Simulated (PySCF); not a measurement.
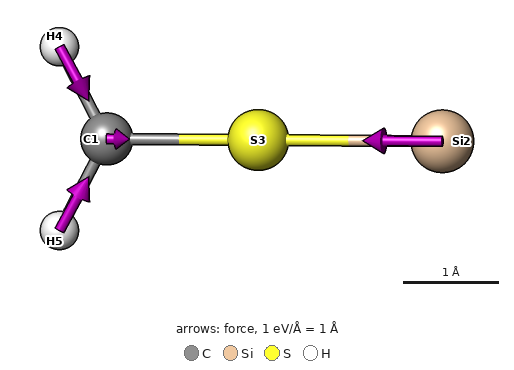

Starting geometry of CH₂SSi with the computed forces as purple arrows. The picture is a ball-and-stick view, seen from a free direction.

It is one of the separated reactants of a reaction.

All numbers below come from RKS PBE0-D4/def2-TZVP, density fitting in PySCF. 

Question: Is this structure relaxed? If not, where do the atoms go?

Answer: It isn't relaxed: the largest force vector, on Si2, is 0.89 eV/Å. The atoms end up moving mostly along the starting forces (cosine between the two patterns 0.95). The atom that moves furthest after the best rigid fit is Si2 (0.054 Å). By element the largest moves are Si 0.054 Å, H 0.030 Å, C 0.017 Å, S 0.010 Å. Near-neighbour distances that change, for instance: Si2–S3 2.015 → 1.972 Å, C1–S3 1.659 → 1.631 Å, C1–H4 1.098 → 1.079 Å. The energy falls by 0.046 eV in 3 geometry steps. Cost: 28 s on 2 threads of Arm Neoverse V1, with other jobs on the host.
